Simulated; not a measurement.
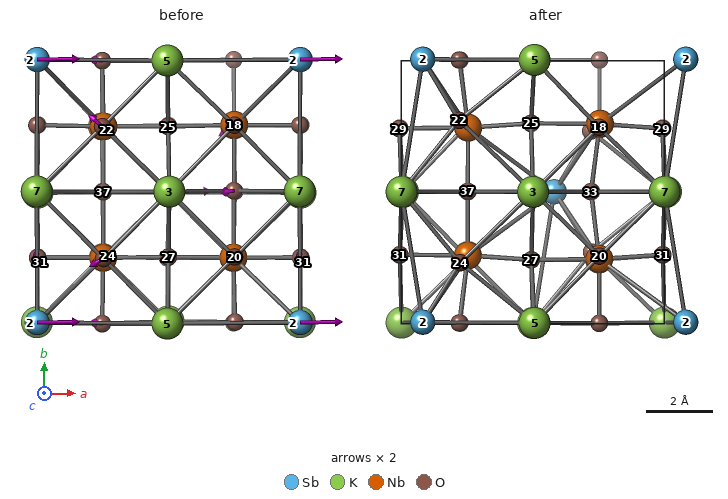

The structure of a defect cell of composition Sb₂K₆Nb₈O₂₄ before (left) and after (right) a relaxation, at one scale. The purple arrows give the displacements, 2 times their true length.

A ball-and-stick model of the cell of the calculation (origin shifted), seen along the c axis.

Theory: DFT, PBEsol, PAW, plane waves. Settings: plane-wave cutoff 420 eV; k-point mesh 1 × 1 × 1; mesh shifted by (0.25, 0.25, 0.25); collinear spin; atoms relaxed in a fixed cell; force threshold 0.03 eV/Å; at most 80 steps.

Describe what moved and what it gained.

Answer. The largest moves, 0.66 Å, are those of Sb atoms. By element the largest moves are Sb 0.66 Å, O 0.30 Å, Nb 0.11 Å, K 0.10 Å. The lattice vectors keep their values. Near-neighbour distances that change, for instance: O–Sb 2.844 → 2.144 Å, O–Sb 2.827 → 2.134 Å, O–Sb 2.837 → 2.159 Å, O–Sb 2.808 → 2.147 Å. Among the angles between lasting bonds that change: Nb–O–Nb 179.6° → 160.8°, Nb–O–Nb 178.2° → 160.7°, Nb–O–Nb 179.0° → 161.9°. Over 18 geometry steps the energy falls by 2.992 eV per cell of the calculation. Largest force component: 0.99 eV/Å at the start, 0.025 eV/Å at the end.

Limits of the set-up: the periodic images lie only 8.0 Å apart, so the values are limited by the cell's size.

Time and hardware: the PBEsol relaxation behind this (40 atoms in its input) took 23 s of wall time on one NVIDIA GB200 GPU, with 8 threads of Arm Neoverse V2. Launch command: `dft run in.yaml --threads 8 --pin off --max-ram 118750MiB --runs-dir r --events-out ev --progress --plain --backend cuda --devices 0, --max-vram 170GiB`. The host was shared, so the time is rough. The program was a development build.
